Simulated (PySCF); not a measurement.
# C2H2: a look at the electrons, part 2 of 3

Aim: take C2H2 and compute its lowest excited states, pull one bond apart with RHF, UHF and CASSCF and see where an electron leaves and enters.

PySCF 2.14.0; Gaussian basis, gas phase.

## (4) Stretching a bond (def2-tzvp)

File input.py:

```python
import numpy as np
from pyscf import gto, scf, mcscf

mol = gto.M(atom='''
C     -0.59688     0.00001     0.00000
C      0.59688    -0.00001     0.00000
H     -1.64660    -0.00001     0.00000
H      1.64660     0.00001     0.00000
''', basis='def2-tzvp', charge=0, spin=0, verbose=4)
# stretch the bond between atoms 2 and 4, from long to short, fragments rigid
a, b, move = 1, 3, [3]
xyz = mol.atom_coords(unit='Angstrom')
u = xyz[b] - xyz[a]
r0 = np.linalg.norm(u)
rows, last, dm_u = [], None, None
for r in [3.0, 2.35, 1.93, 1.66, 1.44, 1.28, 1.18, 1.07, 0.98]:
    new = xyz.copy()
    new[move] += u / r0 * (r - r0)
    m = mol.set_geom_(new, unit='Angstrom', inplace=False)
    rhf = scf.RHF(m).density_fit(auxbasis='def2-universal-jkfit').run()
    uhf = scf.UHF(m).density_fit(auxbasis='def2-universal-jkfit').newton()
    if dm_u is None:
        c = rhf.mo_coeff
        h = m.nelectron // 2 - 1
        ca, cb = c.copy(), c.copy()
        ca[:, h], cb[:, h] = (c[:, h] + c[:, h + 1]) / 2**.5, (c[:, h] - c[:, h + 1]) / 2**.5
        dm_u = np.array([x[:, :h + 1] @ x[:, :h + 1].T for x in (ca, cb)])
    uhf.kernel(dm0=dm_u)
    for _ in range(3):
        c, _, stable, _ = uhf.stability(return_status=True)
        if stable:
            break
        uhf.kernel(c, uhf.mo_occ)
    dm_u = uhf.make_rdm1()
    mc = mcscf.CASSCF(rhf, 2, 2)
    mc.natorb = True
    mc.fix_spin_(ss=0)
    guess = mcscf.addons.make_natural_orbitals(uhf)[1] if last is None else mcscf.project_init_guess(mc, last.mo_coeff, last.mol)
    mc.kernel(guess)
    last = mc
    act = slice(mc.ncore, mc.ncore + mc.ncas)
    print('r %.3f  RHF %.6f  UHF %.6f  <S^2> %.3f  CASSCF %.6f  occupations' % (r, rhf.e_tot, uhf.e_tot, uhf.spin_square()[0], mc.e_tot), mc.mo_occ[act].round(4))
    rows.append((new, rhf.e_tot, uhf.e_tot, uhf.spin_square()[0], mc.e_tot, mc.mo_occ[act], mc.mo_coeff[:, act], dm_u[0] - dm_u[1], rhf.converged and uhf.converged and mc.converged))
    np.savez('result.npz', **{k: [row[i] for row in rows] for i, k in enumerate('xyz rhf uhf s2 cas occ c spin ok'.split())})
```

The run is started by

```sh
$ OMP_NUM_THREADS=1 python input.py
```

The program printed:

```text
[ENV] PYSCF_TMPDIR <dir>
[ENV] PYSCF_MAX_MEMORY 1375
[INPUT] verbose = 4
[INPUT] num. atoms = 4
[INPUT] num. electrons = 14
[INPUT] charge = 0
[INPUT] spin (= nelec alpha-beta = 2S) = 0
[INPUT] symmetry False subgroup None
[INPUT] Mole.unit = angstrom
[INPUT] Symbol           X                Y                Z      unit          X                Y                Z       unit  Magmom
[INPUT]  1 C     -0.596880000000   0.000010000000   0.000000000000 AA   -1.127939729230   0.000018897261   0.000000000000 Bohr   0.0
[INPUT]  2 C      0.596880000000  -0.000010000000   0.000000000000 AA    1.127939729230  -0.000018897261   0.000000000000 Bohr   0.0
[INPUT]  3 H     -1.646600000000  -0.000010000000   0.000000000000 AA   -3.111623036709  -0.000018897261   0.000000000000 Bohr   0.0
[INPUT]  4 H      1.646600000000   0.000010000000   0.000000000000 AA    3.111623036709   0.000018897261   0.000000000000 Bohr   0.0

nuclear repulsion = 24.9988206025179
number of shells = 30
number of NR pGTOs = 108
number of NR cGTOs = 74
basis = def2-tzvp
ecp = {}
New geometry
   1 C     -0.596880000000   0.000010000000   0.000000000000 AA   -1.127939729230   0.000018897261   0.000000000000 Bohr
   2 C      0.596880000000  -0.000010000000   0.000000000000 AA    1.127939729230  -0.000018897261   0.000000000000 Bohr
   3 H     -1.646600000000  -0.000010000000   0.000000000000 AA   -3.111623036709  -0.000018897261   0.000000000000 Bohr
   4 H      3.596879999455   0.000047158099   0.000000000000 AA    6.797118101897   0.000089115892   0.000000000000 Bohr

******** <class 'pyscf.df.df_jk.DFRHF'> ********
method = DFRHF
initial guess = minao
damping factor = 0
level_shift factor = 0
DIIS = <class 'pyscf.scf.diis.CDIIS'>
diis_start_cycle = 1
diis_space = 8
diis_damp = 0
SCF conv_tol = 1e-09
SCF conv_tol_grad = None
SCF max_cycles = 50
direct_scf = False
Set gradient conv threshold to 3.16228e-05
Initial guess from minao.
******** <class 'pyscf.df.df.DF'> ********
auxbasis = def2-universal-jkfit
init E= -76.6609527330842
[... the frontier-level lines of each cycle are left out ...]
cycle= 1 E= -76.4062316973609  delta_E= 0.255  |g|= 0.357  |ddm|= 1.53
cycle= 2 E= -76.3616381915946  delta_E= 0.0446  |g|= 0.623  |ddm|= 1.08
cycle= 3 E= -76.5178812725184  delta_E= -0.156  |g|= 0.0848  |ddm|= 1.08
cycle= 4 E= -76.5214649981732  delta_E= -0.00358  |g|= 0.0551  |ddm|= 0.672
cycle= 5 E= -76.5224659170357  delta_E= -0.001  |g|= 0.0123  |ddm|= 0.261
cycle= 6 E= -76.5225573536294  delta_E= -9.14e-05  |g|= 0.00212  |ddm|= 0.0645
cycle= 7 E= -76.5225611835059  delta_E= -3.83e-06  |g|= 0.000869  |ddm|= 0.0392
cycle= 8 E= -76.5225615928802  delta_E= -4.09e-07  |g|= 0.000167  |ddm|= 0.00809
cycle= 9 E= -76.5225616074155  delta_E= -1.45e-08  |g|= 1.5e-05  |ddm|= 0.00148
cycle= 10 E= -76.5225616075908  delta_E= -1.75e-10  |g|= 3.27e-06  |ddm|= 8.07e-05
Extra cycle  E= -76.5225616075983  delta_E= -7.45e-12  |g|= 1.45e-06  |ddm|= 2.57e-05
converged SCF energy = -76.5225616075983

******** <class 'pyscf.soscf.newton_ah.SecondOrderDFUHF'> ********
method = SecondOrderDFUHF
initial guess = minao
damping factor = 0
level_shift factor = 0
DIIS = <class 'pyscf.scf.diis.CDIIS'>
diis_start_cycle = 1
diis_space = 8
diis_damp = 0
SCF conv_tol = 1e-09
SCF conv_tol_grad = None
SCF max_cycles = 50
direct_scf = False
number electrons alpha = 7  beta = 7
******** <class 'pyscf.df.df_jk.DFUHF'> Newton solver flags ********
SCF tol = 1e-09
conv_tol_grad = None
max. SCF cycles = 50
direct_scf = False
max_cycle_inner = 12
max_stepsize = 0.05
ah_start_tol = 1e+09
ah_level_shift = 0
ah_conv_tol = 1e-12
ah_lindep = 1e-14
ah_start_cycle = 1
ah_max_cycle = 40
ah_grad_trust_region = 2.5
kf_interval = 4
kf_trust_region = 5
canonicalization = True
Set conv_tol_grad to 3.16228e-05
******** <class 'pyscf.df.df.DF'> ********
auxbasis = def2-universal-jkfit
Initial guess E= -76.6630108675581  |g|= 0.0760491
macro= 0  E= -76.6789009732654  delta_E= -0.0158901  |g|= 0.025994  3 KF 11 JK
macro= 1  E= -76.6798721470438  delta_E= -0.000971174  |g|= 0.00267212  3 KF 11 JK
macro= 2  E= -76.6798795134143  delta_E= -7.36637e-06  |g|= 0.000189754  2 KF 9 JK
macro= 3  E= -76.6798795134144  delta_E= -1.13687e-13  |g|= 5.58184e-06  1 KF 2 JK
Canonicalize SCF orbitals
macro X = 4  E=-76.6798795134144  |g|= 5.58184e-06  total 10 KF 38 JK
converged SCF energy = -76.6798795134144  <S^2> = 1.32142  2S+1 = 2.5071258
uhf_internal: lowest eigs of H = [0.20937478 0.22544227 0.31713655]
<class 'pyscf.soscf.newton_ah.SecondOrderDFUHF'> wavefunction is stable in the internal stability analysis

******** <class 'pyscf.mcscf.df.DFCASSCF'> ********
CAS (1e+1e, 2o), ncore = 6, nvir = 66
max_cycle_macro = 50
max_cycle_micro = 4
conv_tol = 1e-07
conv_tol_grad = None
orbital rotation max_stepsize = 0.02
orbital rotation threshold for CI restart = 0.01
augmented hessian ah_max_cycle = 30
augmented hessian ah_conv_tol = 1e-12
augmented hessian ah_linear dependence = 1e-14
augmented hessian ah_level shift = 1e-08
augmented hessian ah_start_tol = 2.5
augmented hessian ah_start_cycle = 3
augmented hessian ah_grad_trust_region = 3
kf_trust_region = 3
kf_interval = 4
ci_response_space = 4
ci_grad_trust_region = 3
with_dep4 0
natorb = True
canonicalization = True
sorting_mo_energy = False
ao2mo_level = 2
internal_rotation = False
******** <class 'pyscf.fci.addons.SpinPenaltyFCISolver'> ********
max. cycles = 50
conv_tol = 1e-08
davidson only = True
linear dependence = 1e-12
level shift = 0.001
max iter space = 12
nroots = 1
...
DIIS = <class 'pyscf.scf.diis.CDIIS'>
diis_start_cycle = 1
diis_space = 8
diis_damp = 0
SCF conv_tol = 1e-09
SCF conv_tol_grad = None
SCF max_cycles = 50
direct_scf = False
number electrons alpha = 7  beta = 7
******** <class 'pyscf.df.df_jk.DFUHF'> Newton solver flags ********
SCF tol = 1e-09
conv_tol_grad = None
max. SCF cycles = 50
direct_scf = False
max_cycle_inner = 12
max_stepsize = 0.05
ah_start_tol = 1e+09
ah_level_shift = 0
ah_conv_tol = 1e-12
ah_lindep = 1e-14
ah_start_cycle = 1
ah_max_cycle = 40
ah_grad_trust_region = 2.5
kf_interval = 4
kf_trust_region = 5
canonicalization = True
Set conv_tol_grad to 3.16228e-05
******** <class 'pyscf.df.df.DF'> ********
auxbasis = def2-universal-jkfit
Initial guess E= -76.8464253736349  |g|= 0.0230483
macro= 0  E= -76.8467636377399  delta_E= -0.000338264  |g|= 0.000531974  2 KF 8 JK
macro= 1  E= -76.8467636377412  delta_E= -1.3074e-12  |g|= 5.98482e-06  1 KF 2 JK
Canonicalize SCF orbitals
macro X = 2  E=-76.8467636377412  |g|= 5.98482e-06  total 4 KF 13 JK
converged SCF energy = -76.8467636377412  <S^2> = 2.8776981e-13  2S+1 = 1
uhf_internal: lowest eigs of H = [0.05579041 0.19007664 0.19007895]
<class 'pyscf.soscf.newton_ah.SecondOrderDFUHF'> wavefunction is stable in the internal stability analysis

******** <class 'pyscf.mcscf.df.DFCASSCF'> ********
CAS (1e+1e, 2o), ncore = 6, nvir = 66
max_cycle_macro = 50
max_cycle_micro = 4
conv_tol = 1e-07
conv_tol_grad = None
orbital rotation max_stepsize = 0.02
orbital rotation threshold for CI restart = 0.01
augmented hessian ah_max_cycle = 30
augmented hessian ah_conv_tol = 1e-12
augmented hessian ah_linear dependence = 1e-14
augmented hessian ah_level shift = 1e-08
augmented hessian ah_start_tol = 2.5
augmented hessian ah_start_cycle = 3
augmented hessian ah_grad_trust_region = 3
kf_trust_region = 3
kf_interval = 4
ci_response_space = 4
ci_grad_trust_region = 3
with_dep4 0
natorb = True
canonicalization = True
sorting_mo_energy = False
ao2mo_level = 2
internal_rotation = False
******** <class 'pyscf.fci.addons.SpinPenaltyFCISolver'> ********
max. cycles = 50
conv_tol = 1e-08
davidson only = True
linear dependence = 1e-12
level shift = 0.001
max iter space = 12
nroots = 1
pspace_size = 400
spin = None
DFCASCI/DFCASSCF: density fitting for JK matrix and 2e integral transformation
CASCI E = -76.8497183284665  S^2 = 0.0000000
Set conv_tol_grad to 0.000316228
macro iter   1 ( 11 JK    4 micro), CASSCF E = -76.8596513795181  dE = -9.93305105e-03  S^2 = 0.0000000
               |grad[o]|=0.395  |grad[c]|=0.00933  |ddm|=0.0117  |maxRot[o]|=0.0256
macro iter   2 (  9 JK    3 micro), CASSCF E = -76.8596522006238  dE = -8.21105715e-07  S^2 = 0.0000000
               |grad[o]|=0.00139  |grad[c]|=2.76e-05  |ddm|=0.000359  |maxRot[o]|=0.00144
macro iter   3 (  1 JK    1 micro), CASSCF E = -76.8596522006238  dE =  0.00000000e+00  S^2 = 0.0000000
               |grad[o]|=2e-05  |grad[c]|=9.03e-07  |ddm|=    0  |maxRot[o]|=    0
1-step CASSCF converged in   3 macro ( 21 JK   8 micro) steps
CASSCF canonicalization
Natural occ [1.98878817 0.01121183]
Natural orbital (expansion on meta-Lowdin AOs) in CAS space
               #1        #2
0 C 1s          -0.00028  -0.00015
0 C 2s          -0.02133   0.01992
0 C 3s           0.00226   0.02250
0 C 4s          -0.01495  -0.02712
0 C 5s           0.00633   0.01128
0 C 2px          0.02210   0.01305
0 C 2py          0.00000  -0.00001
0 C 2pz          0.00000  -0.00000
0 C 3px          0.00455   0.00880
0 C 3py          0.00000   0.00000
0 C 3pz          0.00000  -0.00000
0 C 4px          0.02477   0.03380
0 C 4py         -0.00000  -0.00000
0 C 4pz          0.00000   0.00000
0 C 3dxy         0.00000  -0.00000
0 C 3dyz        -0.00000   0.00000
0 C 3dz^2       -0.00084  -0.00783
0 C 3dxz         0.00000  -0.00000
0 C 3dx2-y2      0.00146   0.01356
0 C 4dxy         0.00000   0.00000
0 C 4dyz        -0.00000   0.00000
0 C 4dz^2       -0.00170  -0.00593
0 C 4dxz        -0.00000  -0.00000
0 C 4dx2-y2      0.00294   0.01027
0 C 4f-3         0.00000  -0.00000
0 C 4f-2        -0.00000   0.00000
0 C 4f-1        -0.00000   0.00000
0 C 4f+0        -0.00000   0.00000
0 C 4f+1        -0.00352  -0.00265
0 C 4f+2         0.00000  -0.00000
0 C 4f+3         0.00455   0.00342
1 C 1s          -0.00285   0.00063
1 C 2s           0.44765   0.48318
1 C 3s          -0.03483  -0.04886
1 C 4s          -0.00739   0.12708
1 C 5s          -0.00172  -0.01527
1 C 2px         -0.62007  -0.41065
1 C 2py         -0.00000   0.00000
1 C 2pz          0.00000   0.00000
1 C 3px          0.05025   0.02543
1 C 3py          0.00000  -0.00000
1 C 3pz          0.00000  -0.00000
1 C 4px          0.02288  -0.09046
1 C 4py          0.00000  -0.00000
1 C 4pz          0.00000  -0.00000
1 C 3dxy        -0.00000   0.00000
1 C 3dyz        -0.00000   0.00000
1 C 3dz^2        0.01426   0.01087
1 C 3dxz        -0.00000   0.00000
1 C 3dx2-y2     -0.02469  -0.01883
1 C 4dxy         0.00000  -0.00000
1 C 4dyz        -0.00000  -0.00000
1 C 4dz^2       -0.00576  -0.03028
1 C 4dxz         0.00000  -0.00000
1 C 4dx2-y2      0.00997   0.05245
1 C 4f-3        -0.00000   0.00000
1 C 4f-2         0.00000   0.00000
1 C 4f-1         0.00000  -0.00000
1 C 4f+0        -0.00000  -0.00000
1 C 4f+1         0.02245   0.01408
1 C 4f+2         0.00000   0.00000
1 C 4f+3        -0.02899  -0.01818
2 H 1s          -0.03408  -0.01869
2 H 2s           0.00084   0.00938
2 H 3s          -0.00265  -0.00634
2 H 2px          0.00352   0.00788
2 H 2py         -0.00000   0.00000
2 H 2pz          0.00000   0.00000
3 H 1s          -0.62951   0.74494
3 H 2s          -0.07527   0.07067
3 H 3s          -0.05499   0.02717
3 H 2px          0.02149   0.02947
3 H 2py          0.00000   0.00000
3 H 2pz         -0.00000   0.00000
<CAS-nat-orb|mo-hf>  7      4       -0.77658236
<CAS-nat-orb|mo-hf>  7      5        0.57598002
<CAS-nat-orb|mo-hf>  8      21      -0.46351836
CASSCF energy = -76.8596522006238
CASCI E = -76.8596522006238  E(CI) = -2.29788611731625  S^2 = 0.0000000
r 0.980  RHF -76.846764  UHF -76.846764  <S^2> 0.000  CASSCF -76.859652  occupations [1.9888 0.0112]
```

Wall time 28 s (1 thread of Intel Xeon Platinum 8488C (Sapphire Rapids), shared host); peak memory 0.21 GiB.

## (5) What the saved matrices give

Energies in eV, each from its own lowest point:

```tsv
C2–H4 (Å)	RHF	UHF	CASSCF	⟨S²⟩ (UHF)	unpaired electrons (CASSCF)
3.00	8.96	4.68	5.41	1.32	1.76
2.35	6.87	4.55	4.88	1.22	0.85
1.93	4.81	4.08	3.76	0.90	0.22
1.66	3.16	3.12	2.57	0.29	0.06
1.44	1.72	1.72	1.40	0.00	0.02
1.28	0.74	0.74	0.58	0.00	0.01
1.18	0.27	0.27	0.19	0.00	0.00
1.07	0.00	0.00	0.00	0.00	0.00
0.98	0.14	0.14	0.19	0.00	0.00
```

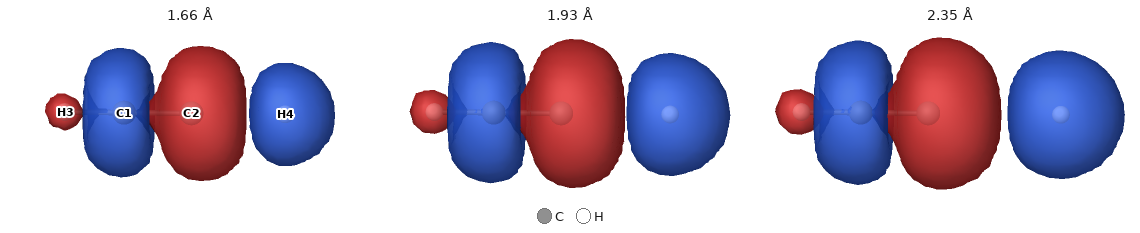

Rigid stretch of the C2–H4 bond. Broken-symmetry UHF spin density at ±0.03 e/Å³ (red: α, blue: β).

**How does the broken-symmetry solution share the spin, and how far is it from a pure singlet?**

At 2.35 Å excess α spin lies mostly on C2 and excess β on H4; the two could be swapped at no cost. ⟨S²⟩ is 0.29 at 1.66 Å, 0.90 at 1.93 Å and 1.22 at 2.35 Å, against 0 for a pure singlet and 1 for an equal mix of singlet and triplet.

**Where does the UHF solution part from RHF?**

Between 1.44 Å (⟨S²⟩ = 0, the two coincide) and 1.66 Å (⟨S²⟩ = 0.29); at 3.00 Å ⟨S²⟩ is 1.32 and UHF lies 4.3 eV below RHF.

**How much energy does the stretch cost?**

By CASSCF, 5.4 eV from the lowest point of the scan (1.07 Å) to 3.00 Å; RHF gives 9.0 eV from its own lowest point. The fragments aren't relaxed and dynamic correlation is missing, so this isn't a bond dissociation energy.

(Continued in part 3 of 3.)
